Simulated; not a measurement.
# SO: the cost of one run

Computed with an electronic-structure code (DFT PBE+D3(BJ), scalar-relativistic, plane waves, PAW, unless a step's input says otherwise).

### 1 The system as given

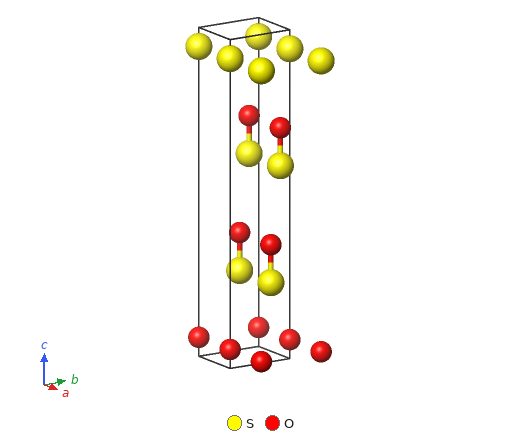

Start, viewed slightly off an axis; sulfur yellow, oxygen red. 2×1×1 cells are drawn. The cell drawn here is the conventional one.

As a file:

```cif
data_structure
_symmetry_space_group_name_H-M 'P 1'
_symmetry_Int_Tables_number 1
_cell_length_a 4.4743
_cell_length_b 4.4743
_cell_length_c 4.4743
_cell_angle_alpha 44.192
_cell_angle_beta 44.192
_cell_angle_gamma 44.192
_cell_volume 39.55
loop_
_atom_site_label
_atom_site_type_symbol
_atom_site_fract_x
_atom_site_fract_y
_atom_site_fract_z
_atom_site_occupancy
S1 S 0.05770 0.05770 0.05770 1
O1 O 0.94230 0.94230 0.94230 1
```

The cell was made up by rule, so the compound may not exist in this form.

(A quick probe on a coarse mesh, which set the mesh and smearing, is not shown.)

### 3 A loose first relaxation

Contents of input.yaml:

```yaml
crystal:
  lattice:
    - [1.683047791, 0.9717080952, 4.0301652632]
    - [-1.683047791, 0.9717080952, 4.0301652632]
    - [0.0, -1.9434161904, 4.0301652632]
  atoms:
    - { symbol: S, position: [0.0577, 0.0577, 0.0577] }
    - { symbol: O, position: [0.9423, 0.9423, 0.9423] }
basis:
  ecutwfc: 420
kpoints:
  mp_grid: { grid: [9, 9, 9] }
hamiltonian:
  xc: pbe
  dispersion: d3bj
scf:
  occupations: { method: gaussian, width: 0.1 }
output:
  forces: true
  stress: true
  eigenvalues: true
relax:
  adjacent_minimum: "off"
  f_tol: 0.05
  max_steps: 80
  cell: { stress_tol: 0.5 }
```

What time and memory should one allow on 1 thread of an Arm CPU, shared host?

About 24 s, with a peak of 0.34 GiB.
